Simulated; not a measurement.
# Electronic density of states of glassy 67SiO₂-13Li₂O-10Na₂O-10SrO (mol %)

Glassy 67SiO₂-13Li₂O-10Na₂O-10SrO (mol %). The cell has 113 atoms. It was melted and quenched with a classical force field, then relaxed with the functional used here. A PBE calculation by the program (a plane-wave cutoff of 420 eV and the Γ point alone). The curves show what each element contributes.

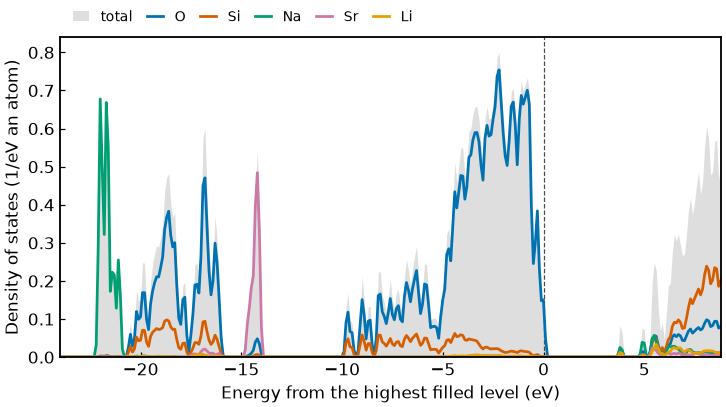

The gap between the highest filled and the lowest empty level is 3.8 eV. Only the Γ point was run; other k-points may narrow this a little. The uppermost 1.5 eV of filled states are almost all O p. Above the gap the curves fall short of the total, since atomic orbitals describe the empty states only in part. The group between −14.8 and −13.9 eV holds 6 electrons a strontium atom: the Sr p shell. The lone peak at 3.8 eV is a single level: the Γ point catches only the bottom of that band, and more k-points would fill the empty stretch above it. Gaps from PBE are as a rule too small. This cell is one sample of the disorder; single levels at the edges of the gap, and with them its width, differ from sample to sample.

Run time: 35 s on 4 threads of Intel Xeon at 2.70GHz, shared host (SCF and DOS, PBE, Na8Sr4Li10Si26O65, 113 atoms, k-mesh 1×1×1, cutoff 420 eV).
